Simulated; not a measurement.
## Single-point calculation, with input and output: SrTe

SrTe (Fm-3m, 2 atoms in the cell), computed with DFT, PBE, plane waves, PAW, no spin polarisation.

The structure was built on a prototype by a generator; it need not be a known phase.

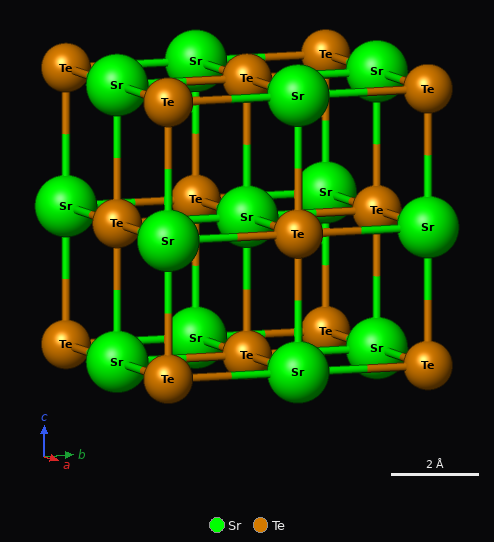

Fig. 1: The structure as given in the input (ball-and-stick view of the cell 4 times as large as that of the calculation, set on its symmetry axes, seen slightly off an axis). Near neighbours in the crystal (not all of them lie inside the picture): Sr has 6 Te at 3.23 Å; Te has 6 Sr at 3.23 Å.

## Results in brief

```csv
quantity,value
outcome,converged
space group (tolerance 0.01 Å),Fm-3m (225)
electrons treated,26
free energy,−10527.5731 eV
Fermi energy,8.471 eV
gap on the k-point mesh,1.60 eV
pressure,4.64 GPa
largest force (length of the vector),under 0.001 eV/Å
hardware,"4 threads of AMD EPYC (Zen 5), 32 GiB of memory available, shared host"
wall time,0.8 s (CPU time 2.8 s)
peak memory,0.49 GiB
```

## Remarks

Settings chosen away from the usual ones: scf.occupations.method = "gaussian", scf.occupations.width = 0.05, scf.algorithm = "density_mixing", kpoints.mp_grid.shift = [0.5, 0.5, 0.5]. Warnings of the run: the k-point mesh lowers the symmetry that the run can use.

## Input file
```yaml
crystal:
  lattice:
    - [0.0, 3.2349999084, 3.2349999084]
    - [3.2349999084, 0.0, 3.2349999084]
    - [3.2349999084, 3.2349999084, 0.0]
  atoms:
    - { symbol: Sr, position: [0.5, 0.5, 0.5] }
    - { symbol: Te, position: [0.0, 0.0, 0.0] }
basis:
  ecutwfc: 420
  ecutrho_ratio: 4
kpoints:
  mp_grid: { grid: [10, 10, 10], shift: [0.5, 0.5, 0.5] }
hamiltonian:
  xc: pbe
scf:
  occupations: { method: gaussian, width: 0.05 }
  algorithm: density_mixing
output:
  forces: true
  stress: true
  write_density: true
  write_potential: true
  elf: true
  volumetric_format: npy
```

Launch command:
```bash
dft run input.yaml --threads 4 --pin off --max-ram 9216MiB --backend cpu --events-out ev --progress --plain --runs-dir out
```

## Log
```
Warning: crystal.symmetry: narrowed to the stabiliser of the k-point mesh — unitary ops 48 → 12; excluded 36 operations that carry a point of the 10×10×10 mesh (shift [0.5, 0.5, 0.5]) off the mesh (the run samples exactly the mesh kpoints.mp_grid names, as under crystal.symmetry.detect: false, and its converged state has the mesh's symmetry, not the crystal's; ε∞, the Born charges and the force constants of a linear response (`dielectric:` by the response, `phonons.method: dfpt`) are averaged over those of the crystal's operations that the state keeps within a tolerance, where `mesh_tensors`, `unaveraged_element` or `gamma_mean_max_change_ev_ang2` stands beside them; a row that `dielectric.field_direction` solves alone is averaged likewise, with nothing beside; a Γ-centred mesh of equal divisions is mapped onto itself by every operation and keeps the whole group, as does a half-shifted one under kpoints.further_shifts: images)
Engine: dft, x86_64-unknown-linux-gnu
Pseudopotentials: kind: paw
Pseudopotential: Sr, paw, valence charge 10, recommended cutoff 420 eV (normal), Sr.paw
Pseudopotential: Te, paw, valence charge 16, recommended cutoff 420 eV (normal), Te.paw
Functional definition: PBE
  parameter kappa = 0.804
  parameter beta = 0.06672455060314922
  exchange = pbe_x(kappa = kappa, mu = beta*pi^2/3)
  correlation = pbe_c(beta = beta)
Crystal: 2 atoms, lattice volume = 67.710 Å³
Basis set: ecut = 420 eV, 1363 PW (Γ), exchange–correlation on 64×64×64 points (8 copies of the dense FFT grid, shifted against one another)
Bands: 17, of which v1, the nominal top of the filled ones, is band 13 counted from 1 (12 counted from 0)
Symmetry: 12 space group operations
k-points: 110 of 1000
Non-local potential: Sr, projectors of the file, l = 0: 3, l = 1: 2, l = 2: 2
Non-local potential: Te, projectors of the file, l = 0: 2, l = 1: 2, l = 2: 2, l = 3: 2
PAW form: soft (Blöchl's): semilocal exchange-correlation on the pseudo side does not see the compensation charge
PAW one-centre angular grid: Sr, 110 points (default); XC on 64 Gauss nodes
PAW one-centre angular grid: Te, 590 points (default); XC on 64 Gauss nodes
Initial density: superposition of atomic densities (neutral atoms: chi_scale 0, normalization atom), corrected by the library's trained network
Initial wavefunctions: pseudopotential atomic-orbital guess
Functional: x = pbe(κ = 0.804, μ = 0.2195149727645171), c = pbe(β = 0.06672455060314922)
SCF iter   1: F=—  HF=-10527.572599 eV  |F-HF|=—  |Δ(HF+E_count)|=         —  Δρ=5.58e-4  dr2=3.32e-4  ethr=1.77e-3  ⟨swp⟩=9.3  Hψ=12449  notcnv=0
preconditioner: auto → none  [insulator: Δε(μ)=1.592 eV  Ē_g=13.717 eV  σ=0.050 eV  W_gap=1.00  n_scr=14 (ndim 8)  ℏωp=16.9 eV  f_vac=0.000  D(μ)=0.00/eV (n_scr^D=0)  ε∞_Penn≈2.5]
SCF iter   2: F=—  HF=-10527.573014 eV  |F-HF|=—  |Δ(HF+E_count)|=   4.14e-4  Δρ=2.50e-4  dr2=6.19e-5  ethr=1.28e-6  ⟨swp⟩=3.3  Hψ=5044  notcnv=0
SCF iter   3: F=—  HF=-10527.573059 eV  |F-HF|=—  |Δ(HF+E_count)|=   4.50e-5  Δρ=1.12e-4  dr2=2.02e-5  ethr=2.38e-7  ⟨swp⟩=3.0  Hψ=3500  notcnv=0
SCF iter   4: F=—  HF=-10527.573051 eV  |F-HF|=—  |Δ(HF+E_count)|=   7.84e-6  Δρ=4.15e-5  dr2=1.64e-6  ethr=7.79e-8  ⟨swp⟩=2.0  Hψ=2294  notcnv=0
iter 5 did not close the SCF: its close was put off for the readings that it lacked (scf_convergence_deferred on its scf_iter line)
SCF iter   5: F=-10527.573051 eV  HF=-10527.573051 eV  |F-HF|=1.67e-8  |Δ(HF+E_count)|=   5.73e-7  Δρ=5.81e-6  dr2=2.15e-8  ethr=6.29e-9  ⟨swp⟩=3.0  Hψ=3349  notcnv=0
SCF iter   6: F=-10527.573051 eV  HF=-10527.573051 eV  |F-HF|=9.46e-11  |Δ(HF+E_count)|=   2.77e-8  Δρ=4.45e-7  dr2=1.79e-10  ethr=8.26e-11  ⟨swp⟩=8.9  Hψ=14539  notcnv=0
SCF 1 converged in 6 iterations: F = -10527.573051 eV  dr2 = 1.79e-10
  greatest PAW one-centre occupation: 0.998 electrons in one spin orbital (limit 2), on the Te atom at site 1 (counted from 0), in its partial waves of l = 2
SCF converged after 6 iterations
Free energy (F): -10527.573051 eV
Harris-Foulkes:  -10527.573051 eV  (|F-HF|=9.46e-11)
Internal energy: -10527.573051 eV  (E = F + TS)
E sigma→0 (E₀):  -10527.573051 eV
Fermi energy:    8.471002 eV
--- Per-component energies (eV) ---
  E_band       = -347.780887
  E_kinetic    = 428.715630
  E_local      = -1995.922426  (includes V_loc(G=0)·N_el)
  E_nonlocal   = -107.612321
  E_hartree    = 1008.776631
  E_xc         = -299.434343
  E_vxc        = -268.667201  (∫ρ·V_xc dr)
  E_paw        = -7357.720126  (= ΣΔE_a)
  E_vpaw       = -421.847301  (= ΣTr[D̂ρ^β])
  E_aug_tail   = -0.000161  (compensation charges beyond the density's cutoff)
  E_ewald      = -2204.375935
  E_smearing   = -0.000000  (= −TS)
  E_closure    = 0.000000  (closes the sum)
  Σ components = -10527.573051   (vs F -10527.573051, Δ=0.00e0)
--- Forces (eV/Å), atoms counted from 1 ---
  atom   1  Sr     0.00000000     0.00000000     0.00000000
  atom   2  Te    -0.00000000     0.00000000     0.00000000
  max |Σ_I F_I| component: 1.58e-29 eV/Å
--- Stress (GPa, compression-positive) ---
        4.640931      -0.000138      -0.000138
       -0.000138       4.640931      -0.000138
       -0.000138      -0.000138       4.640931
  P = ⅓ Tr σ = 4.6409 GPa (46.409 kbar)
--- Band table (eV; the first three rows and the last of 110) ---
  k-point 0: bands = ["-27.5102", "-27.5102", "-27.4959", "-27.4959", "-27.4959", "-26.6886", "-8.7167", "-8.7117", "-8.7117", "-2.5281", "7.5735", "7.6691", "7.6691", "10.9191", "10.9587", "10.9587", "11.1482"]
  k-point 1: bands = ["-27.5102", "-27.5102", "-27.4959", "-27.4959", "-27.4958", "-26.6877", "-8.7405", "-8.7162", "-8.7106", "-2.4355", "6.9701", "7.4123", "7.5024", "10.9332", "11.0668", "11.2204", "11.6397"]
  k-point 2: bands = ["-27.5103", "-27.5103", "-27.4958", "-27.4958", "-27.4957", "-26.6857", "-8.7931", "-8.7193", "-8.7111", "-2.2317", "6.0760", "7.0214", "7.1122", "10.9426", "11.4409", "11.7231", "12.4860"]
  k-point 109: bands = ["-27.5110", "-27.5103", "-27.4957", "-27.4955", "-27.4954", "-26.6805", "-8.8992", "-8.7286", "-8.7195", "-1.7382", "4.6873", "6.3707", "6.4428", "11.7315", "12.7349", "13.0979", "13.4413"]
```

## File rho_z.tsv
```
# z_ang	rho[e/angstrom^3]
# format = dft-planar-average/11
# lattice	0.000000000	3.234999908	3.234999908
# lattice	3.234999908	0.000000000	3.234999908
# lattice	3.234999908	3.234999908	0.000000000
# sites	2
# site	38	3.234999908	3.234999908	3.234999908
# site	52	0.000000000	0.000000000	0.000000000
0.000000	8.593714e-1
0.142968	8.193339e-1
0.285936	7.110162e-1
0.428904	5.650432e-1
0.571873	4.189310e-1
0.714841	3.033051e-1
0.857809	2.316672e-1
1.000777	1.988242e-1
1.143745	1.913925e-1
1.286713	2.016836e-1
1.429681	2.284864e-1
1.572650	2.678164e-1
1.715618	3.100391e-1
1.858586	3.443007e-1
2.001554	3.642269e-1
2.144522	3.716172e-1
2.287490	3.729588e-1
2.430459	3.716172e-1
2.573427	3.642269e-1
2.716395	3.443007e-1
2.859363	3.100391e-1
3.002331	2.678164e-1
3.145299	2.284864e-1
3.288267	2.016836e-1
3.431236	1.913925e-1
3.574204	1.988242e-1
3.717172	2.316672e-1
3.860140	3.033051e-1
4.003108	4.189310e-1
4.146076	5.650432e-1
4.289044	7.110162e-1
4.432013	8.193339e-1
```

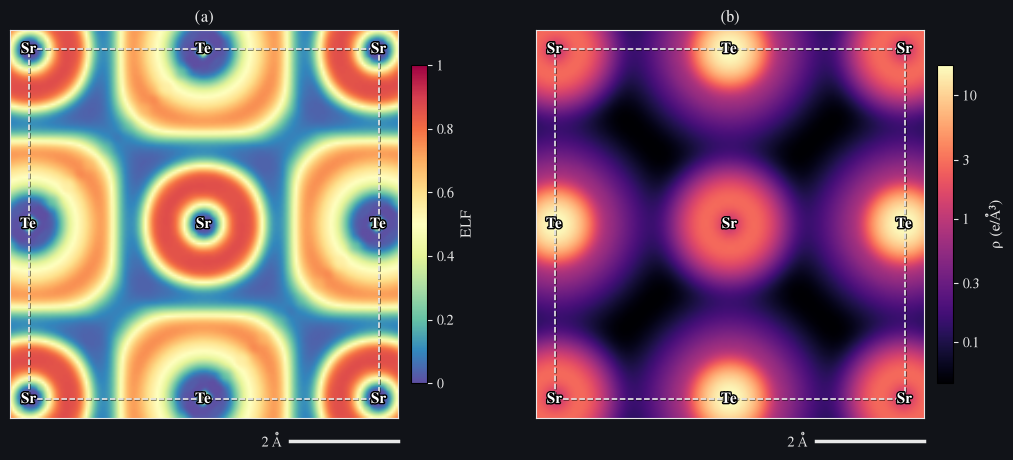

Fig. 2: (a) ELF; (b) valence pseudo-density on the (100) plane of the conventional cell. Atoms in the plane: Sr and Te. Sr–Te (3.23 Å): ρ at the midpoint is about 0.17 e/Å³, with its minimum of 0.15 e/Å³ about 1.5 Å from Sr; the ELF peaks at about 0.70 in the valence shell of Te, 1.3 Å from its nucleus, and drops to about 0.10 between the two atoms, which marks a largely ionic contact. Away from the nuclei the density in this plane falls to 0.05 e/Å³ at its lowest. The strong features right at Sr lie inside the PAW spheres (semicore, d or f shells) and say nothing about bonding. The fields are those of the smooth PAW valence density.

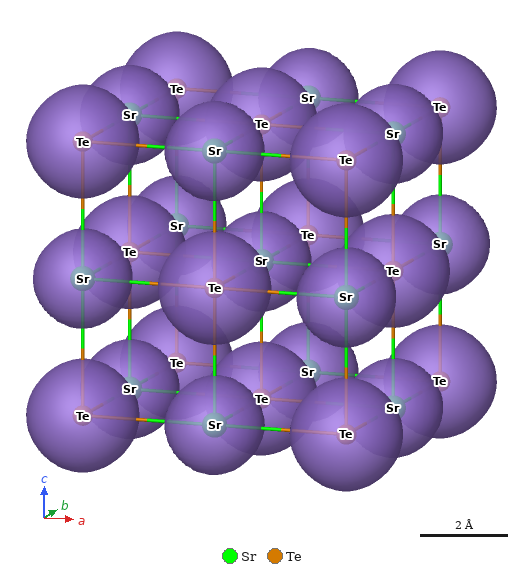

Fig. 3: Isosurface of the valence charge density (pseudo) at 0.3 e/Å³ (purple), seen slightly off an axis. Sticks mark near contacts. The outline is the cell set on symmetry axes. At this value the density breaks into separate islands; it holds about 80 % of the electrons treated as valence (semicore included). It is pinched off along the Sr–Te (3.23 Å) contacts. On the grid the lowest density along these lines, outside the cores, is 0.15 e/Å³ (Sr–Te, 3.23 Å).

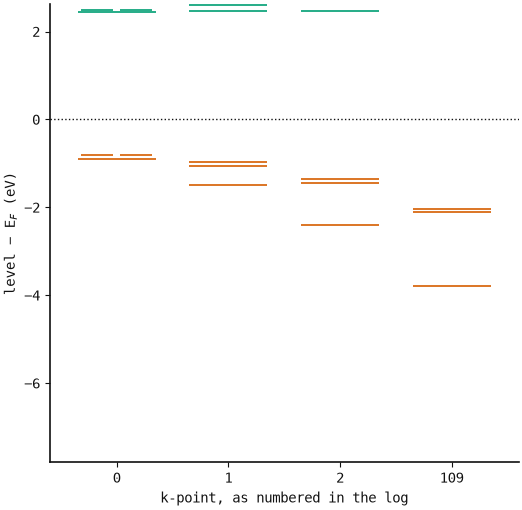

Fig. 4: Kohn–Sham levels near the Fermi level (dotted) at the few k-points that the log prints; levels within 0.02 eV of each other stand side by side. Among these points the highest filled and lowest empty levels are 3.25 eV apart; the gap on the full mesh, 1.60 eV, has an edge at a point that isn't printed.
